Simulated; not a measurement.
## Stack of 1T-SrBr2 under Bi2Se3 quintuple layer, upper layer turned by 180° in a perpendicular field

Aim: how the stack of 1T-SrBr2 under Bi2Se3 quintuple layer, upper layer turned by 180° screens a field along its normal, and what the field does to its bands. A positive field points along +c.

Main program and level: unnamed code; plane-wave DFT, PBE-D3(BJ), built-in PAW, in the first sound run; inputs show where later runs differ.

## (1) Starting point

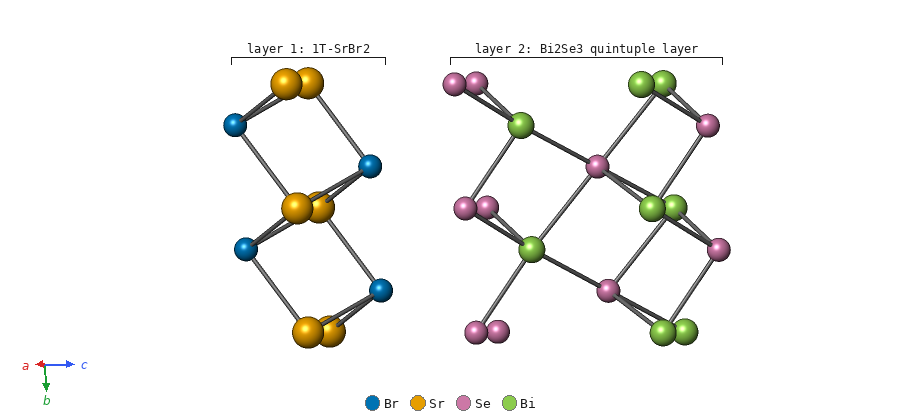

The cell as given, from the side, with the c axis across the page (bromine blue, strontium orange, selenium pink, bismuth green). 1×2×1 cells are drawn. Bonds to atoms that aren't drawn are left out. Some periodic images of atoms are drawn too.

The cell holds 8 atoms: 2 Br, 1 Sr, 3 Se and 2 Bi. Cell: a = 4.224 Å, b = 4.224 Å, c = 59.036 Å, α = 90.0°, β = 90.0°, γ = 120.0°. Regions: layer 1: 1T-SrBr2, 3 atoms (2 Br and 1 Sr); layer 2: Bi2Se3 quintuple layer, 5 atoms (3 Se and 2 Bi). Vacuum lies along c.

## (2) Relaxing the slab

The starting cell is a guess, so the in-plane lattice and the atoms are relaxed first, with the slab cut off from its images along the normal.

Contents of input.yaml:

```yaml
crystal:
  lattice:
    - [4.2241325, 0.0, 0.0]
    - [-2.11206625, 3.658206054, 0.0]
    - [0.0, 0.0, 59.0356384248]
  atoms:
    - { symbol: Br, position: [0.6666666667, 0.3333333333, 0.3811257166] }
    - { symbol: Sr, position: [0.0, 0.0, 0.4123410852] }
    - { symbol: Br, position: [0.3333333333, 0.6666666667, 0.4435564537] }
    - { symbol: Se, position: [0.0, 0.0, 0.4969140541] }
    - { symbol: Bi, position: [0.6666666667, 0.3333333333, 0.5248632733] }
    - { symbol: Se, position: [0.3333333333, 0.6666666667, 0.5578941687] }
    - { symbol: Bi, position: [0.0, 0.0, 0.5909250642] }
    - { symbol: Se, position: [0.6666666667, 0.3333333333, 0.6188742834] }
  periodic: [true, true, false]
kpoints:
  mp_grid: { grid: [12, 12, 1] }
hamiltonian:
  xc: pbe
  dispersion: d3bj
scf:
  occupations: { method: fermi_dirac, width: 0.05 }
  convergence: { dr2_threshold: 1.0e-09 }
relax:
  f_tol: 0.004
  max_steps: 90
  cell: {}
output:
  write_potential: true
  write_density: true
  volumetric_format: npy
```

Launch:

```bash
dft run input.yaml --threads 4 --pin off --max-ram 12288MiB --backend cpu --events-out ev --progress --plain --runs-dir out
```

Numbers of over 12 decimals in the logs are rounded to 6 here.

What it wrote:

```text
Warning: relax.cell: scf.convergence.dr2_threshold = 1e-9 eV is looser than the 1.38477324058e-10 eV advised for a relaxation that steers and ends on the stress (1e-10 eV for each atom of the cell: 8, times the square of relax.cell.stress_2d_tol = 0.05 N/m over 24.0 Å (the atoms' height at the walk's start and 5 Å past either face), 2.080e-2 GPa, over a crystal's default 0.05). What an SCF threshold leaves in a stress goes as its square root, and in the free energy as the threshold itself, and one threshold admits the most on a small cell: [figures from the program's tests cut] Set scf.convergence.dr2_threshold to 1.38477324058e-10 eV or tighter. [rest of the remark cut]
Engine: dft, x86_64-unknown-linux-gnu
Pseudopotentials: kind: paw
Pseudopotential: Br, paw, valence charge 7, recommended cutoff 420 eV (normal), Br.paw
Pseudopotential: Sr, paw, valence charge 10, recommended cutoff 420 eV (normal), Sr.paw
Pseudopotential: Se, paw, valence charge 16, recommended cutoff 420 eV (normal), Se.paw
Pseudopotential: Bi, paw, valence charge 15, recommended cutoff 420 eV (normal), Bi.paw
Functional definition: PBE
  parameter kappa = 0.804
  parameter beta = 0.066725
  exchange = pbe_x(kappa = kappa, mu = beta*pi^2/3)
  correlation = pbe_c(beta = beta)
Crystal: 8 atoms, lattice volume = 912.263 Å³
Basis set: ecut = 420 eV, 17699 PW (Γ), exchange–correlation on 60×60×800 points (8 copies of the dense FFT grid, shifted against one another)
Bands: 62, of which v1, the nominal top of the filled ones, is band 51 counted from 1 (50 counted from 0)
Symmetry: 6 space group operations
Space group: P3m1 (ITA 156), of the structure as read, at distance tolerance 9.7e-5 Å
k-points: 19 of 144 (time reversal used)
Non-local potential: Br, projectors of the file, l = 0: 2, l = 1: 2, l = 2: 2
Non-local potential: Sr, projectors of the file, l = 0: 3, l = 1: 2, l = 2: 2
Non-local potential: Se, projectors of the file, l = 0: 2, l = 1: 2, l = 2: 3, l = 3: 1
Non-local potential: Bi, projectors of the file, l = 0: 2, l = 1: 2, l = 2: 2, l = 3: 2
PAW form: soft (Blöchl's): semilocal exchange-correlation on the pseudo side does not see the compensation charge
PAW one-centre angular grid: Br, 110 points (default); XC on 64 Gauss nodes
PAW one-centre angular grid: Sr, 110 points (default); XC on 64 Gauss nodes
PAW one-centre angular grid: Se, 590 points (default); XC on 64 Gauss nodes
PAW one-centre angular grid: Bi, 590 points (default); XC on 64 Gauss nodes
Initial density: superposition of atomic densities (neutral atoms: chi_scale 0, normalization atom), corrected by the library's trained network
Initial wavefunctions: pseudopotential atomic-orbital guess
Functional: x = pbe(κ = 0.804, μ = 0.219515), c = pbe(β = 0.066725)
SCF iter   1: F=—  HF=-50321.184784 eV  |F-HF|=—  |Δ(HF+E_count)|=         —  Δρ=6.07e-4  dr2=3.70e-2  ethr=1.77e-3  ⟨swp⟩=20.0  Hψ=8262  notcnv=0  defer=27
preconditioner: auto → Resta (q_TF=auto, 1.894 Å⁻¹)  ε∞=1.8  [insulator: Δε(μ)=0.946 eV  Ē_g=9.128 eV  σ=0.050 eV  W_gap=1.00  n_scr=124 (ndim 8)  ℏωp=8.2 eV  f_vac=0.706  D(μ)=0.00/eV (n_scr^D=0)  ε∞_Penn≈1.8  vacuum switching on, ρ_ref=6.0e-3 e/Å³]
SCF iter   2: F=—  HF=-50321.188117 eV  |F-HF|=—  |Δ(HF+E_count)|=   3.33e-3  Δρ=8.61e-4  dr2=8.90e-2  ethr=3.63e-5  ⟨swp⟩=3.7  Hψ=2740  notcnv=0  defer=71
SCF iter   3: F=—  HF=-50321.190112 eV  |F-HF|=—  |Δ(HF+E_count)|=   1.99e-3  Δρ=8.28e-4  dr2=1.51e-1  ethr=3.63e-5  ⟨swp⟩=2.9  Hψ=1523  notcnv=0  defer=71
SCF iter   4: F=—  HF=-50321.185806 eV  |F-HF|=—  |Δ(HF+E_count)|=   4.31e-3  Δρ=5.79e-4  dr2=6.47e-2  ethr=3.63e-5  ⟨swp⟩=1.9  Hψ=1463  notcnv=0  defer=61
SCF iter   5: F=—  HF=-50321.182427 eV  |F-HF|=—  |Δ(HF+E_count)|=   3.38e-3  Δρ=1.69e-4  dr2=3.01e-3  ethr=3.63e-5  ⟨swp⟩=2.0  Hψ=1400  notcnv=0  defer=61
SCF iter   6: F=—  HF=-50321.182380 eV  |F-HF|=—  |Δ(HF+E_count)|=   4.78e-5  Δρ=6.03e-5  dr2=4.28e-5  ethr=2.95e-6  ⟨swp⟩=2.2  Hψ=1496  notcnv=0  defer=61
SCF iter   7: F=—  HF=-50321.182399 eV  |F-HF|=—  |Δ(HF+E_count)|=   1.94e-5  Δρ=2.10e-5  dr2=1.12e-5  ethr=4.19e-8  ⟨swp⟩=3.1  Hψ=2109  notcnv=0  defer=61
SCF iter   8: F=—  HF=-50321.182392 eV  |F-HF|=—  |Δ(HF+E_count)|=   7.10e-6  Δρ=8.89e-6  dr2=1.37e-6  ethr=1.10e-8  ⟨swp⟩=2.8  Hψ=1499  notcnv=0  defer=61
SCF iter   9: F=—  HF=-50321.181852 eV  |F-HF|=—  |Δ(HF+E_count)|=   5.40e-4  Δρ=3.41e-6  dr2=2.23e-7  ethr=1.34e-9  ⟨swp⟩=3.2  Hψ=2172  notcnv=0  defer=61
SCF iter  10: F=—  HF=-50321.181852 eV  |F-HF|=—  |Δ(HF+E_count)|=   1.06e-7  Δρ=1.11e-6  dr2=2.18e-8  ethr=2.19e-10  ⟨swp⟩=2.9  Hψ=2127  notcnv=0  defer=61
SCF iter  11: F=—  HF=-50321.181852 eV  |F-HF|=—  |Δ(HF+E_count)|=   9.63e-9  Δρ=4.94e-7  dr2=1.76e-9  ethr=2.14e-11  ⟨swp⟩=3.0  Hψ=1766  notcnv=0  defer=61
SCF iter  12: F=—  HF=-50321.181852 eV  |F-HF|=—  |Δ(HF+E_count)|=   6.61e-9  Δρ=1.77e-7  dr2=2.69e-9  ethr=1.00e-12  ⟨swp⟩=12.5  Hψ=9230  notcnv=0
SCF iter  13: F=-50321.181852 eV  HF=-50321.181852 eV  |F-HF|=7.13e-10  |Δ(HF+E_count)|=  6.33e-10  Δρ=1.00e-7  dr2=6.27e-10  ethr=1.00e-12  ⟨swp⟩=7.8  Hψ=7055  notcnv=0
SCF 1 converged in 13 iterations: F = -50321.181852 eV  dr2 = 6.27e-10
  greatest PAW one-centre occupation: 1.000 electrons in one spin orbital (limit 2), on the Se atom at site 3 (counted from 0), in its partial waves of l = 2
relax step   1: F+E_penalty+E_count = -50321.18185216 eV  Δ(F+E_penalty+E_count) = +0.000e0 eV  max|allowed force component| = 7.422e-1 eV/Å  Δτ_max = 0.0000 Å  P = -2.856 N/m  Ω = 912.263 Å³  fix = [c, alpha, beta]  reactions: c -0.000 N/m  (13 SCF iters, accepted)
Crystal: 8 atoms, lattice volume = 906.862 Å³
Basis set: ecut = 420 eV, 17567 PW (Γ), exchange–correlation on 60×60×800 points (8 copies of the dense FFT grid, shifted against one another)
Initial density: handed on by an earlier stage of this run
Initial wavefunctions: those handed on with the density
iter 1 solved again at ethr=1.18e-4 eV; its pass at ethr=3.10e-3 eV (dr2=1.21e-1 eV) is discarded
SCF iter   1: F=—  HF=-50321.311308 eV  |F-HF|=—  |Δ(HF+E_count)|=         —  Δρ=2.09e-3  dr2=1.35e-1  ethr=1.18e-4  ⟨swp⟩=4.4  Hψ=6580  notcnv=0  defer=1
preconditioner: auto → Resta (q_TF=auto, 1.896 Å⁻¹)  ε∞=1.8  [insulator: Δε(μ)=0.720 eV  Ē_g=9.353 eV  σ=0.050 eV  W_gap=1.00  n_scr=124 (ndim 8)  ℏωp=8.2 eV  f_vac=0.711  D(μ)=0.00/eV (n_scr^D=0)  ε∞_Penn≈1.8  vacuum switching on, ρ_ref=6.3e-3 e/Å³]
SCF iter   2: F=—  HF=-50321.305961 eV  |F-HF|=—  |Δ(HF+E_count)|=   5.35e-3  Δρ=1.74e-3  dr2=1.61e-1  ethr=1.18e-4  ⟨swp⟩=5.0  Hψ=2273  notcnv=0  defer=5
[...]
SCF 3 converged in 13 iterations: F = -50321.334921 eV  dr2 = 3.80e-10
relax step   3: F+E_penalty+E_count = -50321.33492129 eV  Δ(F+E_penalty+E_count) = -4.923e-2 eV  max|allowed force component| = 4.155e-2 eV/Å  Δτ_max = 0.1950 Å  P = -0.054 N/m  Ω = 909.670 Å³  energy of the carried Pulay correction = +6.747e-5 eV  fix = [c, alpha, beta]  reactions: c -0.000 N/m  (13 SCF iters, accepted)
[...]
relax step   4: F+E_penalty+E_count = -50321.33731343 eV  Δ(F+E_penalty+E_count) = -2.392e-3 eV  max|allowed force component| = 5.473e-2 eV/Å  Δτ_max = 0.1482 Å  P = +0.144 N/m  Ω = 910.581 Å³  energy of the carried Pulay correction = +4.374e-5 eV  fix = [c, alpha, beta]  reactions: c +0.000 N/m  (12 SCF iters, accepted)
[...]
relax step   5: F+E_penalty+E_count = -50321.33879143 eV  Δ(F+E_penalty+E_count) = -1.478e-3 eV  max|allowed force component| = 1.583e-2 eV/Å  Δτ_max = 0.0540 Å  P = +0.076 N/m  Ω = 912.814 Å³  energy of the carried Pulay correction = -1.433e-5 eV  fix = [c, alpha, beta]  reactions: c +0.000 N/m  (11 SCF iters, accepted)
[...]
relax step   6: F+E_penalty+E_count = -50321.33888352 eV  Δ(F+E_penalty+E_count) = -9.210e-5 eV  max|allowed force component| = 2.212e-3 eV/Å  Δτ_max = 0.0086 Å  P = +0.023 N/m  Ω = 913.312 Å³  energy of the carried Pulay correction = -2.724e-5 eV  fix = [c, alpha, beta]  reactions: c +0.000 N/m  (9 SCF iters, accepted)
[...]
relax step   7: F+E_penalty+E_count = -50321.33888239 eV  Δ(F+E_penalty+E_count) = +1.130e-6 eV  max|allowed force component| = 4.859e-4 eV/Å  Δτ_max = 0.0041 Å  P = +0.005 N/m  Ω = 913.713 Å³  energy of the carried Pulay correction = -3.765e-5 eV  fix = [c, alpha, beta]  reactions: c +0.000 N/m  (8 SCF iters, accepted)
Initial wavefunctions: pseudopotential atomic-orbital guess (no wavefunctions were taken with the density)
iter 1 solved again at ethr=1.35e-6 eV; its pass at ethr=3.10e-3 eV (dr2=1.37e-3 eV) is discarded
SCF iter   1: F=—  HF=-50321.337198 eV  |F-HF|=—  |Δ(HF+E_count)|=         —  Δρ=3.94e-5  dr2=3.09e-7  ethr=1.35e-6  ⟨swp⟩=6.2  Hψ=13143  notcnv=0  defer=2
eigensolver tolerance schedule: the retry pair's looser diagonalisation over-reported the residual by 4442.61 of it (diagonalisation noise at an unbounded share of the residual, at the tolerance the schedule requests for it); recorded, not acted on — ethr = c·dr2/N_el stays at c = 1.0e-1
SCF iter   2: F=—  HF=-50321.338055 eV  |F-HF|=—  |Δ(HF+E_count)|=   8.57e-4  Δρ=1.97e-5  dr2=1.14e-7  ethr=3.03e-10  ⟨swp⟩=5.6  Hψ=4164  notcnv=0  defer=1
SCF iter   3: F=—  HF=-50321.338754 eV  |F-HF|=—  |Δ(HF+E_count)|=   6.99e-4  Δρ=6.32e-6  dr2=5.79e-7  ethr=1.11e-10  ⟨swp⟩=3.8  Hψ=2289  notcnv=0  defer=1  recentre
SCF iter   4: F=—  HF=-50321.338897 eV  |F-HF|=—  |Δ(HF+E_count)|=   1.43e-4  Δρ=2.09e-6  dr2=4.93e-7  ethr=1.11e-10  ⟨swp⟩=2.6  Hψ=1615  notcnv=0  defer=1
SCF iter   5: F=—  HF=-50321.338918 eV  |F-HF|=—  |Δ(HF+E_count)|=   2.09e-5  Δρ=5.46e-7  dr2=1.26e-8  ethr=1.11e-10  ⟨swp⟩=2.4  Hψ=1454  notcnv=0  defer=1
SCF iter   6: F=-50321.338922 eV  HF=-50321.338922 eV  |F-HF|=4.09e-7  |Δ(HF+E_count)|=   3.33e-6  Δρ=1.76e-7  dr2=5.54e-10  ethr=1.00e-12  ⟨swp⟩=20.4  Hψ=10550  notcnv=0
SCF 8 converged in 6 iterations: F = -50321.338922 eV  dr2 = 5.54e-10
relax step   8: F+E_penalty+E_count = -50321.33892209 eV  Δ(F+E_penalty+E_count) = -3.970e-5 eV  max|allowed force component| = 4.803e-4 eV/Å  Δτ_max = 0.0000 Å  P = +0.006 N/m  Ω = 913.713 Å³  fix = [c, alpha, beta]  reactions: c +0.000 N/m  stress off target by 5.56e-3 N/m on what of the cell is left free  SCF on the basis re-selected at this cell (its energy is not comparable with the rows above)  (6 SCF iters)
basis re-selected at this cell: Δ(F+E_penalty+E_count) = -3.970e-5 eV, ΔP = +0.001 N/m vs the last step (what re-selecting the basis moved, of the pressure what is left beyond the Pulay correction that the steps carried, after the strain that the cell walked since its last selection, with what the two solves' SCF thresholds leave and, on support functions, any second-order correction that the steps lacked; it is no m [...]
WARN: The output density's exchange-correlation potential varies sharply where the density is thin. Do not read a vacuum level from v_tot or v_xc, or from such a field of the output density. On a cell that repeats whose density bears no net charge and no dipole along the vacuum's axis use v_es (v_loc + v_h of the components); under efield.dipole_correction with no amplitude use v_es + v_field, which holds any externa [...]
SCF converged after 6 iterations
Free energy (F): -50321.338922 eV
Harris-Foulkes:  -50321.338922 eV  (|F-HF|=4.09e-7)
Internal energy: -50321.338876 eV  (E = F + TS)
E sigma→0 (E₀):  -50321.338899 eV
Entropy (-TS):   -0.000046 eV (-0.006 meV/atom)
Fermi energy:    -5.574073 eV
--- Per-component energies (eV) ---
  E_band       = -2860.440038
  E_kinetic    = 1470.206489
  E_local      = -622995.177743  (includes V_loc(G=0)·N_el)
  E_nonlocal   = -320.276150
  E_hartree    = 309959.084374
  E_xc         = -1319.856179
  E_vxc        = -954.555190  (∫ρ·V_xc dr)
  E_paw        = -34247.194360  (= ΣΔE_a)
  E_vpaw       = 21.193020  (= ΣTr[D̂ρ^β])
  E_aug_tail   = -0.002613  (compensation charges beyond the density's cutoff)
  E_ewald      = 297134.196874
  E_disp       = -2.319568  (pairwise vdW)
  E_smearing   = -0.000046  (= −TS)
  E_closure    = 0.000000  (closes the sum)
  Σ components = -50321.338922   (vs F -50321.338922, Δ=0.00e0)
--- Forces (eV/Å), atoms counted from 1 ---
  atom   1  Br     0.00000000     0.00000000     0.00004281
  atom   2  Sr     0.00000000     0.00000000     0.00027040
  atom   3  Br     0.00000000    -0.00000000    -0.00048034
  atom   4  Se    -0.00000000    -0.00000000     0.00021080
  atom   5  Bi     0.00000000     0.00000000    -0.00008868
  atom   6  Se     0.00000000    -0.00000000     0.00001356
  atom   7  Bi     0.00000000    -0.00000000     0.00007313
  atom   8  Se    -0.00000000     0.00000000    -0.00004207
  max |Σ_I F_I| component: 3.86e-7 eV/Å
--- 2D stress c σ (N/m, compression-positive) ---
        0.005558       0.000000      -0.000000
        0.000000       0.005558      -0.000000
       -0.000000      -0.000000       0.000000
  P = ½ c Tr σ = 0.0056 N/m
--- Band table (eV; the first three rows and the last of 19) ---
  k-point 0: bands = [... 47 lower, -6.7387, -6.7387, -6.5655, -6.3431, -5.2968, -3.9627, -3.9627, -3.5187, ... 7 higher]
  k-point 1: bands = [... 47 lower, -6.9858, -6.6892, -6.3268, -6.1590, -4.8608, -4.2348, -3.8465, -3.1633, ... 7 higher]
  k-point 2: bands = [... 47 lower, -6.9610, -6.6479, -6.3848, -6.0654, -4.5240, -3.6087, -3.5809, -3.3115, ... 7 higher]
  k-point 18: bands = [... 47 lower, -7.9513, -7.0951, -6.2785, -6.2705, -3.4087, -2.8687, -2.8616, -1.5109, ... 7 higher]
  the weakly bound empty levels are not read free of the cell's end (no_gap_told)
--- Relaxed structure (7 steps of the walk, 7 accepted, 1 SCFs on fresh bases) ---
  F+E_penalty+E_count = -50321.33892209 eV   max|allowed force component| = 4.803e-4 eV/Å   (the final SCF, on the basis selected at the relaxed cell)
  cell:  # Å, volume = 913.7125 Å³
    - [4.227488, 1.2416181737336414e-19, 0]
    - [-2.113744, 3.661112, 0]
    - [0, 0, 59.0356384248]
  atoms:
    - { symbol: Br, position: [0.666667, 0.333333, 0.388047] }
    - { symbol: Sr, position: [-1.42645102958161e-17, -1.8503717076816678e-17, 0.417682] }
    - { symbol: Br, position: [0.333333, 0.666667, 0.447136] }
    - { symbol: Se, position: [-2.2625891142266333e-17, -1.8503717076816678e-17, 0.496866] }
    - { symbol: Bi, position: [0.666667, 0.333333, 0.522618] }
    - { symbol: Se, position: [0.333333, 0.666667, 0.554690] }
    - { symbol: Bi, position: [-2.8961161606473086e-17, -1.8503717076816678e-17, 0.586794] }
    - { symbol: Se, position: [0.666667, 0.333333, 0.612661] }
```

Elapsed: 4 min, on 4 threads of Intel Xeon Platinum 8488C (Sapphire Rapids), shared host; peak memory 2.1 GiB; 16 min of CPU time.

Step by step:

```
step  energy less that of the first step (eV)  largest force component (eV/Å)  volume (Å³)
   1                                   0.0000                          0.7422       912.26
   2                                  -0.1038                          0.5146       906.86
   3                                  -0.1531                          0.0416       909.67
   4                                  -0.1555                          0.0547       910.58
   5                                  -0.1569                          0.0158       912.81
   6                                  -0.1570                          0.0022       913.31
   7                                  -0.1570                          0.0005       913.71
  8*                                  -0.1571                          0.0005       913.71
```

Relaxation steps marked * repeat the geometry before them on a plane-wave basis chosen anew for their cell, so energy and pressure can jump there.

Forces are held to the 6 operations that the run works with; a distortion that breaks them can't arise in this run.

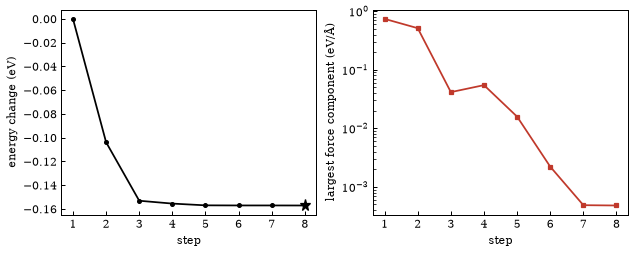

Energy and largest force along the relaxation. Stars mark steps on a basis chosen anew.

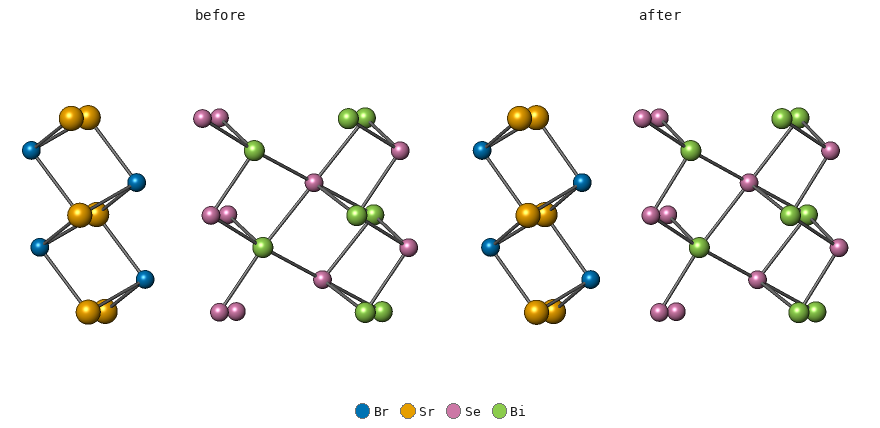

The structure before and after the relaxation, drawn at the same scale. Bonds to atoms that aren't drawn are left out.

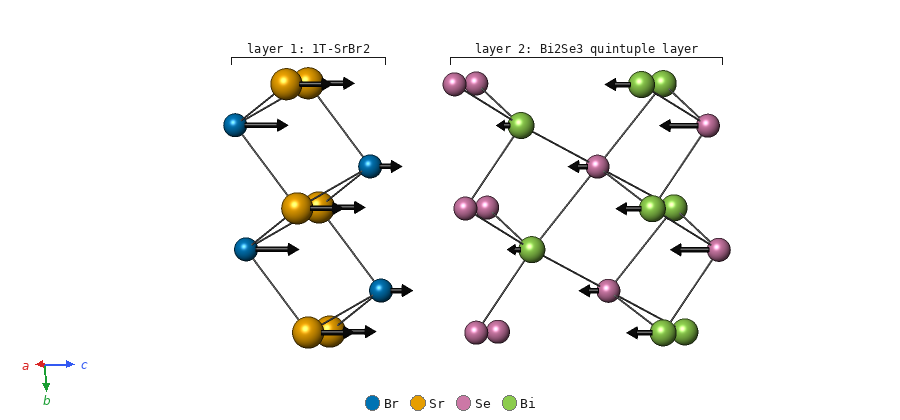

Displacements in the relaxation, exaggerated, measured against the changing cell; the longest in the cell stands for 0.41 Å. Bonds to atoms that aren't drawn are left out. 1×2×1 cells are drawn. Some periodic images of atoms are drawn too.

```
cell as run  before  after  change
      a (Å)   4.224  4.227  +0.1 %
      b (Å)   4.224  4.227  +0.1 %
```

The atoms that moved most (Å, along periodic axes as changes of fractional coordinates times the final cell, across vacuum about the mean position):

```
atom     dx     dy      dz  length
 Br1  0.000  0.000   0.409   0.409
 Se8  0.000  0.000  -0.367   0.367
 Sr2  0.000  0.000   0.315   0.315
 Bi7  0.000  0.000  -0.244   0.244
 Br3  0.000  0.000   0.211   0.211
 Se6  0.000  0.000  -0.189   0.189
 Bi5  0.000  0.000  -0.133   0.133
```

The lattice constant a goes from 4.224 to 4.227 Å.

[end of part 1 of 4]

[Logs are printed without paths, hosts, clocks, repeated set-up lines and the standing remarks that a program may print on its own settings, such as how far it seeks lower states.]

[Hosts, paths, dates, database ids (printed as entryN), source tags and the programs' standing remarks are cut or masked in the printed files.]

[Maps of the electrostatic potential energy from the program leave out the sawtooth potential of an applied field or a dipole correction, so their vacuum need not be flat; planar profiles and work functions include it.]
